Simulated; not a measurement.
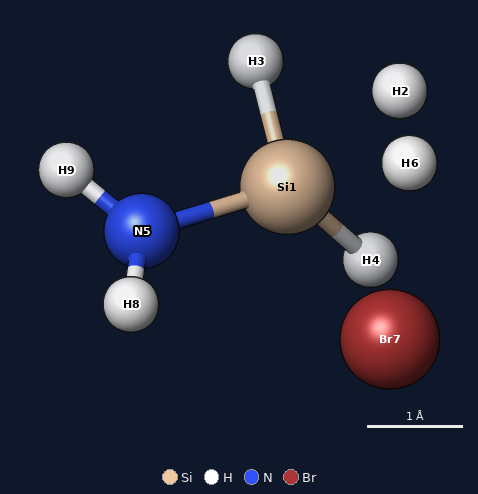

*The structure as given in the input (ball-and-stick view, seen at a tilt; atoms are numbered from 1 in the order of the input).*

# Run report: SiNH6Br, molecular dynamics (part 1 of 3)

System: SiNH6Br.
Method: RKS PBE-D4/def2-SVP.

It belongs to a series of runs on one base structure; here: dynamics from the highest image of the converged band. Figures and captions count atoms from 1; the log counts them from 0 in places.

Log:
```
Engine: dft, x86_64-unknown-linux-gnu
Functional definition: PBE
  parameter kappa = 0.804
  parameter beta = 0.06672455060314922
  exchange = pbe_x(kappa = kappa, mu = beta*pi^2/3)
  correlation = pbe_c(beta = beta)
1061 factors; their error is unknown
mean field evaluation 1: about -79475.1822 eV, gradient 5.9e1 eV
mean field evaluation 2: about -79436.9524 eV, gradient 1.2e2 eV
mean field evaluation 4: about -79482.1722 eV, gradient 5.4e0 eV
mean field evaluation 8: about -79482.2535 eV, gradient 2.0e-1 eV
mean field evaluation 16: about -79482.1566 eV, gradient 1.8e-4 eV
mean field -79482.15658667 eV, -2920.9153796195 hartree, gradient 7.7e-6 eV, S^2 0.000000; 0 other end points of the search recorded, 0 dependent functions left out
the calculation of the forces begins
reference -79482.15662066 eV, -2920.9153808686 hartree; 31, 31 occupied and 63, 63 virtual orbitals, 1061 factors
md step     0: t =     0.00 fs  T =   300.0 K  F+E_penalty+E_count = -79482.33560609 eV  E_kin = 0.271446 eV  conserved = -79482.06416010 eV  (27 SCF iters)
these checks for a lower state are left out or cut short: starts, cluster_reference, orbital_swaps, neighbouring_geometries, increment
1061 factors; their error is unknown
mean field -79482.15380251 eV, -2920.9152773034 hartree, gradient 8.5e-6 eV, S^2 0.000000; 0 other end points of the search recorded, 0 dependent functions left out
the calculation of the forces begins
reference -79482.15383652 eV, -2920.9152785531 hartree; 31, 31 occupied and 63, 63 virtual orbitals, 1061 factors
md step     1: t =     0.50 fs  T =   296.8 K  F+E_penalty+E_count = -79482.33270090 eV  E_kin = 0.268565 eV  conserved = -79482.06413578 eV  (30 SCF iters)
[... from here on the SCF iterations and repeated set-up lines of each step are left out, up to the last step ...]
md step     2: t =     1.00 fs  T =   287.6 K  F+E_penalty+E_count = -79482.32433330 eV  E_kin = 0.260267 eV  conserved = -79482.06406651 eV  (30 SCF iters)
md step     3: t =     1.50 fs  T =   273.7 K  F+E_penalty+E_count = -79482.31158957 eV  E_kin = 0.247628 eV  conserved = -79482.06396204 eV  (30 SCF iters)
md step     4: t =     2.00 fs  T =   256.7 K  F+E_penalty+E_count = -79482.29610512 eV  E_kin = 0.232265 eV  conserved = -79482.06384010 eV  (30 SCF iters)
md step     5: t =     2.50 fs  T =   238.8 K  F+E_penalty+E_count = -79482.27978345 eV  E_kin = 0.216060 eV  conserved = -79482.06372387 eV  (30 SCF iters)
md step     6: t =     3.00 fs  T =   221.9 K  F+E_penalty+E_count = -79482.26443744 eV  E_kin = 0.200801 eV  conserved = -79482.06363601 eV  (30 SCF iters)
md step     7: t =     3.50 fs  T =   207.6 K  F+E_penalty+E_count = -79482.25144095 eV  E_kin = 0.187849 eV  conserved = -79482.06359176 eV  (30 SCF iters)
md step     8: t =     4.00 fs  T =   196.6 K  F+E_penalty+E_count = -79482.24148885 eV  E_kin = 0.177893 eV  conserved = -79482.06359546 eV  (30 SCF iters)
md step     9: t =     4.50 fs  T =   188.9 K  F+E_penalty+E_count = -79482.23453058 eV  E_kin = 0.170892 eV  conserved = -79482.06363885 eV  (30 SCF iters)
md step    10: t =     5.00 fs  T =   183.7 K  F+E_penalty+E_count = -79482.22989118 eV  E_kin = 0.166186 eV  conserved = -79482.06370482 eV  (29 SCF iters)
md step    11: t =     5.50 fs  T =   179.9 K  F+E_penalty+E_count = -79482.22652864 eV  E_kin = 0.162755 eV  conserved = -79482.06377404 eV  (30 SCF iters)
md step    12: t =     6.00 fs  T =   176.3 K  F+E_penalty+E_count = -79482.22333702 eV  E_kin = 0.159507 eV  conserved = -79482.06382976 eV  (30 SCF iters)
md step    13: t =     6.50 fs  T =   171.9 K  F+E_penalty+E_count = -79482.21941037 eV  E_kin = 0.155549 eV  conserved = -79482.06386104 eV  (30 SCF iters)
md step    14: t =     7.00 fs  T =   166.2 K  F+E_penalty+E_count = -79482.21421281 eV  E_kin = 0.150348 eV  conserved = -79482.06386520 eV  (30 SCF iters)
md step    15: t =     7.50 fs  T =   158.9 K  F+E_penalty+E_count = -79482.20763531 eV  E_kin = 0.143790 eV  conserved = -79482.06384542 eV  (29 SCF iters)
md step    16: t =     8.00 fs  T =   150.5 K  F+E_penalty+E_count = -79482.19996072 eV  E_kin = 0.136154 eV  conserved = -79482.06380634 eV  (30 SCF iters)
md step    17: t =     8.50 fs  T =   141.5 K  F+E_penalty+E_count = -79482.19177801 eV  E_kin = 0.128022 eV  conserved = -79482.06375606 eV  (30 SCF iters)
md step    18: t =     9.00 fs  T =   132.8 K  F+E_penalty+E_count = -79482.18386477 eV  E_kin = 0.120164 eV  conserved = -79482.06370092 eV  (28 SCF iters)
md step    19: t =     9.50 fs  T =   125.4 K  F+E_penalty+E_count = -79482.17707682 eV  E_kin = 0.113428 eV  conserved = -79482.06364887 eV  (30 SCF iters)
md step    20: t =    10.00 fs  T =   120.1 K  F+E_penalty+E_count = -79482.17223782 eV  E_kin = 0.108633 eV  conserved = -79482.06360488 eV  (30 SCF iters)
md step    21: t =    10.50 fs  T =   117.7 K  F+E_penalty+E_count = -79482.17004668 eV  E_kin = 0.106473 eV  conserved = -79482.06357411 eV  (30 SCF iters)
md step    22: t =    11.00 fs  T =   118.7 K  F+E_penalty+E_count = -79482.17099091 eV  E_kin = 0.107429 eV  conserved = -79482.06356153 eV  (29 SCF iters)
md step    23: t =    11.50 fs  T =   123.5 K  F+E_penalty+E_count = -79482.17527058 eV  E_kin = 0.111700 eV  conserved = -79482.06357026 eV  (29 SCF iters)
md step    24: t =    12.00 fs  T =   131.7 K  F+E_penalty+E_count = -79482.18274452 eV  E_kin = 0.119142 eV  conserved = -79482.06360219 eV  (30 SCF iters)
md step    25: t =    12.50 fs  T =   142.8 K  F+E_penalty+E_count = -79482.19290593 eV  E_kin = 0.129250 eV  conserved = -79482.06365591 eV  (30 SCF iters)
md step    26: t =    13.00 fs  T =   156.0 K  F+E_penalty+E_count = -79482.20490429 eV  E_kin = 0.141177 eV  conserved = -79482.06372725 eV  (30 SCF iters)
md step    27: t =    13.50 fs  T =   170.0 K  F+E_penalty+E_count = -79482.21761693 eV  E_kin = 0.153808 eV  conserved = -79482.06380906 eV  (30 SCF iters)
md step    28: t =    14.00 fs  T =   183.3 K  F+E_penalty+E_count = -79482.22976857 eV  E_kin = 0.165878 eV  conserved = -79482.06389081 eV  (30 SCF iters)
md step    29: t =    14.50 fs  T =   194.7 K  F+E_penalty+E_count = -79482.24009175 eV  E_kin = 0.176130 eV  conserved = -79482.06396165 eV  (30 SCF iters)
md step    30: t =    15.00 fs  T =   202.8 K  F+E_penalty+E_count = -79482.24750333 eV  E_kin = 0.183494 eV  conserved = -79482.06400966 eV  (30 SCF iters)
md step    31: t =    15.50 fs  T =   207.0 K  F+E_penalty+E_count = -79482.25128401 eV  E_kin = 0.187257 eV  conserved = -79482.06402715 eV  (30 SCF iters)
md step    32: t =    16.00 fs  T =   206.9 K  F+E_penalty+E_count = -79482.25121772 eV  E_kin = 0.187211 eV  conserved = -79482.06400683 eV  (30 SCF iters)
md step    33: t =    16.50 fs  T =   203.1 K  F+E_penalty+E_count = -79482.24767873 eV  E_kin = 0.183729 eV  conserved = -79482.06394976 eV  (29 SCF iters)
md step    34: t =    17.00 fs  T =   196.4 K  F+E_penalty+E_count = -79482.24161314 eV  E_kin = 0.177749 eV  conserved = -79482.06386418 eV  (30 SCF iters)
md step    35: t =    17.50 fs  T =   188.6 K  F+E_penalty+E_count = -79482.23440393 eV  E_kin = 0.170638 eV  conserved = -79482.06376587 eV  (30 SCF iters)
md step    36: t =    18.00 fs  T =   181.2 K  F+E_penalty+E_count = -79482.22762124 eV  E_kin = 0.163946 eV  conserved = -79482.06367510 eV  (29 SCF iters)
md step    37: t =    18.50 fs  T =   175.8 K  F+E_penalty+E_count = -79482.22270520 eV  E_kin = 0.159093 eV  conserved = -79482.06361173 eV  (27 SCF iters)
md step    38: t =    19.00 fs  T =   173.6 K  F+E_penalty+E_count = -79482.22066152 eV  E_kin = 0.157073 eV  conserved = -79482.06358868 eV  (30 SCF iters)
md step    39: t =    19.50 fs  T =   174.9 K  F+E_penalty+E_count = -79482.22186188 eV  E_kin = 0.158253 eV  conserved = -79482.06360839 eV  (30 SCF iters)
md step    40: t =    20.00 fs  T =   179.4 K  F+E_penalty+E_count = -79482.22600682 eV  E_kin = 0.162345 eV  conserved = -79482.06366217 eV  (30 SCF iters)
md step    41: t =    20.50 fs  T =   186.2 K  F+E_penalty+E_count = -79482.23225542 eV  E_kin = 0.168521 eV  conserved = -79482.06373433 eV  (29 SCF iters)
md step    42: t =    21.00 fs  T =   194.1 K  F+E_penalty+E_count = -79482.23946588 eV  E_kin = 0.175658 eV  conserved = -79482.06380740 eV  (29 SCF iters)
md step    43: t =    21.50 fs  T =   201.8 K  F+E_penalty+E_count = -79482.24646617 eV  E_kin = 0.182598 eV  conserved = -79482.06386776 eV  (29 SCF iters)
md step    44: t =    22.00 fs  T =   208.2 K  F+E_penalty+E_count = -79482.25227846 eV  E_kin = 0.188373 eV  conserved = -79482.06390593 eV  (29 SCF iters)
md step    45: t =    22.50 fs  T =   212.6 K  F+E_penalty+E_count = -79482.25626816 eV  E_kin = 0.192350 eV  conserved = -79482.06391832 eV  (29 SCF iters)
md step    46: t =    23.00 fs  T =   214.7 K  F+E_penalty+E_count = -79482.25821377 eV  E_kin = 0.194309 eV  conserved = -79482.06390492 eV  (29 SCF iters)
md step    47: t =    23.50 fs  T =   214.9 K  F+E_penalty+E_count = -79482.25832146 eV  E_kin = 0.194456 eV  conserved = -79482.06386572 eV  (29 SCF iters)
md step    48: t =    24.00 fs  T =   213.7 K  F+E_penalty+E_count = -79482.25720745 eV  E_kin = 0.193402 eV  conserved = -79482.06380524 eV  (28 SCF iters)
md step    49: t =    24.50 fs  T =   212.3 K  F+E_penalty+E_count = -79482.25582974 eV  E_kin = 0.192099 eV  conserved = -79482.06373051 eV  (28 SCF iters)
md step    50: t =    25.00 fs  T =   211.9 K  F+E_penalty+E_count = -79482.25536665 eV  E_kin = 0.191713 eV  conserved = -79482.06365378 eV  (28 SCF iters)
md step    51: t =    25.50 fs  T =   213.8 K  F+E_penalty+E_count = -79482.25702931 eV  E_kin = 0.193440 eV  conserved = -79482.06358893 eV  (28 SCF iters)
md step    52: t =    26.00 fs  T =   219.2 K  F+E_penalty+E_count = -79482.26184382 eV  E_kin = 0.198296 eV  conserved = -79482.06354764 eV  (28 SCF iters)
md step    53: t =    26.50 fs  T =   228.7 K  F+E_penalty+E_count = -79482.27046229 eV  E_kin = 0.206926 eV  conserved = -79482.06353676 eV  (28 SCF iters)
md step    54: t =    27.00 fs  T =   242.6 K  F+E_penalty+E_count = -79482.28305907 eV  E_kin = 0.219504 eV  conserved = -79482.06355548 eV  (28 SCF iters)
md step    55: t =    27.50 fs  T =   260.5 K  F+E_penalty+E_count = -79482.29934148 eV  E_kin = 0.235743 eV  conserved = -79482.06359802 eV  (28 SCF iters)
md step    56: t =    28.00 fs  T =   281.8 K  F+E_penalty+E_count = -79482.31864607 eV  E_kin = 0.254990 eV  conserved = -79482.06365593 eV  (27 SCF iters)
md step    57: t =    28.50 fs  T =   305.4 K  F+E_penalty+E_count = -79482.34007118 eV  E_kin = 0.276350 eV  conserved = -79482.06372130 eV  (28 SCF iters)
md step    58: t =    29.00 fs  T =   330.2 K  F+E_penalty+E_count = -79482.36260027 eV  E_kin = 0.298812 eV  conserved = -79482.06378810 eV  (28 SCF iters)
md step    59: t =    29.50 fs  T =   355.2 K  F+E_penalty+E_count = -79482.38520128 eV  E_kin = 0.321352 eV  conserved = -79482.06384936 eV  (29 SCF iters, 3 dispersion substeps)
md step    60: t =    30.00 fs  T =   379.1 K  F+E_penalty+E_count = -79482.40692063 eV  E_kin = 0.343021 eV  conserved = -79482.06389922 eV  (28 SCF iters, 3 dispersion substeps)
md step    61: t =    30.50 fs  T =   401.2 K  F+E_penalty+E_count = -79482.42698150 eV  E_kin = 0.363049 eV  conserved = -79482.06393257 eV  (28 SCF iters, 3 dispersion substeps)
md step    62: t =    31.00 fs  T =   421.0 K  F+E_penalty+E_count = -79482.44488408 eV  E_kin = 0.380942 eV  conserved = -79482.06394252 eV  (28 SCF iters, 3 dispersion substeps)
md step    63: t =    31.50 fs  T =   438.3 K  F+E_penalty+E_count = -79482.46050300 eV  E_kin = 0.396578 eV  conserved = -79482.06392465 eV  (28 SCF iters, 3 dispersion substeps)
md step    64: t =    32.00 fs  T =   453.4 K  F+E_penalty+E_count = -79482.47415216 eV  E_kin = 0.410276 eV  conserved = -79482.06387635 eV  (28 SCF iters, 3 dispersion substeps)
md step    65: t =    32.50 fs  T =   467.3 K  F+E_penalty+E_count = -79482.48660574 eV  E_kin = 0.422804 eV  conserved = -79482.06380179 eV  (28 SCF iters, 3 dispersion substeps)
md step    66: t =    33.00 fs  T =   481.1 K  F+E_penalty+E_count = -79482.49903233 eV  E_kin = 0.435319 eV  conserved = -79482.06371325 eV  (28 SCF iters, 3 dispersion substeps)
md step    67: t =    33.50 fs  T =   496.4 K  F+E_penalty+E_count = -79482.51280361 eV  E_kin = 0.449171 eV  conserved = -79482.06363220 eV  (28 SCF iters, 3 dispersion substeps)
md step    68: t =    34.00 fs  T =   514.6 K  F+E_penalty+E_count = -79482.52916198 eV  E_kin = 0.465577 eV  conserved = -79482.06358524 eV  (29 SCF iters, 3 dispersion substeps)
md step    69: t =    34.50 fs  T =   536.3 K  F+E_penalty+E_count = -79482.54881759 eV  E_kin = 0.485225 eV  conserved = -79482.06359303 eV  (29 SCF iters, 3 dispersion substeps)
md step    70: t =    35.00 fs  T =   561.4 K  F+E_penalty+E_count = -79482.57164244 eV  E_kin = 0.507986 eV  conserved = -79482.06365689 eV  (28 SCF iters, 3 dispersion substeps)
md step    71: t =    35.50 fs  T =   588.9 K  F+E_penalty+E_count = -79482.59664804 eV  E_kin = 0.532892 eV  conserved = -79482.06375601 eV  (28 SCF iters, 3 dispersion substeps)
md step    72: t =    36.00 fs  T =   617.2 K  F+E_penalty+E_count = -79482.62230203 eV  E_kin = 0.558446 eV  conserved = -79482.06385608 eV  (28 SCF iters, 3 dispersion substeps)
md step    73: t =    36.50 fs  T =   644.5 K  F+E_penalty+E_count = -79482.64704943 eV  E_kin = 0.583123 eV  conserved = -79482.06392609 eV  (28 SCF iters, 3 dispersion substeps)
md step    74: t =    37.00 fs  T =   669.6 K  F+E_penalty+E_count = -79482.66978610 eV  E_kin = 0.605835 eV  conserved = -79482.06395158 eV  (28 SCF iters, 3 dispersion substeps)
md step    75: t =    37.50 fs  T =   692.0 K  F+E_penalty+E_count = -79482.69008348 eV  E_kin = 0.626146 eV  conserved = -79482.06393780 eV  (28 SCF iters, 3 dispersion substeps)
md step    76: t =    38.00 fs  T =   712.0 K  F+E_penalty+E_count = -79482.70812225 eV  E_kin = 0.644220 eV  conserved = -79482.06390219 eV  (28 SCF iters, 3 dispersion substeps)
md step    77: t =    38.50 fs  T =   730.1 K  F+E_penalty+E_count = -79482.72443717 eV  E_kin = 0.660575 eV  conserved = -79482.06386210 eV  (28 SCF iters, 3 dispersion substeps)
md step    78: t =    39.00 fs  T =   746.9 K  F+E_penalty+E_count = -79482.73963578 eV  E_kin = 0.675805 eV  conserved = -79482.06383033 eV  (29 SCF iters, 3 dispersion substeps)
md step    79: t =    39.50 fs  T =   763.0 K  F+E_penalty+E_count = -79482.75420734 eV  E_kin = 0.690399 eV  conserved = -79482.06380884 eV  (29 SCF iters, 3 dispersion substeps)
md step    80: t =    40.00 fs  T =   778.8 K  F+E_penalty+E_count = -79482.76849687 eV  E_kin = 0.704709 eV  conserved = -79482.06378796 eV  (29 SCF iters, 3 dispersion substeps)
md step    81: t =    40.50 fs  T =   794.7 K  F+E_penalty+E_count = -79482.78284315 eV  E_kin = 0.719088 eV  conserved = -79482.06375494 eV  (28 SCF iters, 3 dispersion substeps)
md step    82: t =    41.00 fs  T =   811.3 K  F+E_penalty+E_count = -79482.79778375 eV  E_kin = 0.734084 eV  conserved = -79482.06369985 eV  (29 SCF iters, 3 dispersion substeps)
md step    83: t =    41.50 fs  T =   829.5 K  F+E_penalty+E_count = -79482.81418860 eV  E_kin = 0.750560 eV  conserved = -79482.06362880 eV  (28 SCF iters, 3 dispersion substeps)
md step    84: t =    42.00 fs  T =   850.6 K  F+E_penalty+E_count = -79482.83316274 eV  E_kin = 0.769599 eV  conserved = -79482.06356420 eV  (28 SCF iters, 3 dispersion substeps)
md step    85: t =    42.50 fs  T =   875.5 K  F+E_penalty+E_count = -79482.85570143 eV  E_kin = 0.792167 eV  conserved = -79482.06353452 eV  (29 SCF iters, 3 dispersion substeps)
md step    86: t =    43.00 fs  T =   904.8 K  F+E_penalty+E_count = -79482.88225943 eV  E_kin = 0.818703 eV  conserved = -79482.06355636 eV  (29 SCF iters, 3 dispersion substeps)
md step    87: t =    43.50 fs  T =   938.2 K  F+E_penalty+E_count = -79482.91250195 eV  E_kin = 0.848878 eV  conserved = -79482.06362349 eV  (28 SCF iters, 3 dispersion substeps)
md step    88: t =    44.00 fs  T =   974.4 K  F+E_penalty+E_count = -79482.94540136 eV  E_kin = 0.881690 eV  conserved = -79482.06371156 eV  (28 SCF iters, 3 dispersion substeps)
md step    89: t =    44.50 fs  T =  1012.1 K  F+E_penalty+E_count = -79482.97960682 eV  E_kin = 0.915812 eV  conserved = -79482.06379449 eV  (29 SCF iters, 3 dispersion substeps)
md step    90: t =    45.00 fs  T =  1049.9 K  F+E_penalty+E_count = -79483.01384764 eV  E_kin = 0.949991 eV  conserved = -79482.06385701 eV  (29 SCF iters, 3 dispersion substeps)
md step    91: t =    45.50 fs  T =  1086.7 K  F+E_penalty+E_count = -79483.04717142 eV  E_kin = 0.983273 eV  conserved = -79482.06389817 eV  (29 SCF iters, 3 dispersion substeps)
md step    92: t =    46.00 fs  T =  1121.8 K  F+E_penalty+E_count = -79483.07897118 eV  E_kin = 1.015048 eV  conserved = -79482.06392293 eV  (29 SCF iters, 3 dispersion substeps)
md step    93: t =    46.50 fs  T =  1154.9 K  F+E_penalty+E_count = -79483.10890282 eV  E_kin = 1.044965 eV  conserved = -79482.06393740 eV  (29 SCF iters, 3 dispersion substeps)
md step    94: t =    47.00 fs  T =  1185.7 K  F+E_penalty+E_count = -79483.13680340 eV  E_kin = 1.072862 eV  conserved = -79482.06394125 eV  (30 SCF iters, 3 dispersion substeps)
md step    95: t =    47.50 fs  T =  1214.3 K  F+E_penalty+E_count = -79483.16269246 eV  E_kin = 1.098765 eV  conserved = -79482.06392720 eV  (29 SCF iters, 3 dispersion substeps)
md step    96: t =    48.00 fs  T =  1241.1 K  F+E_penalty+E_count = -79483.18686240 eV  E_kin = 1.122974 eV  conserved = -79482.06388806 eV  (28 SCF iters, 3 dispersion substeps)
md step    97: t =    48.50 fs  T =  1266.7 K  F+E_penalty+E_count = -79483.20999137 eV  E_kin = 1.146170 eV  conserved = -79482.06382100 eV  (29 SCF iters, 3 dispersion substeps)
md step    98: t =    49.00 fs  T =  1292.5 K  F+E_penalty+E_count = -79483.23318327 eV  E_kin = 1.169448 eV  conserved = -79482.06373559 eV  (28 SCF iters, 3 dispersion substeps)
```

Cost: the PBE-D4/def2-SVP dynamics run behind this (9 atoms in its input) needed 4.3 min of wall time on 2 threads of AMD EPYC 7B13 (Zen 3), with a peak memory of 0.16 GiB. Command: `dft run input.yaml --threads 2 --pin off --max-ram 3072MiB --backend cpu --events-out ev --progress --plain --runs-dir out`. The host was shared with other jobs. The program was a development build.
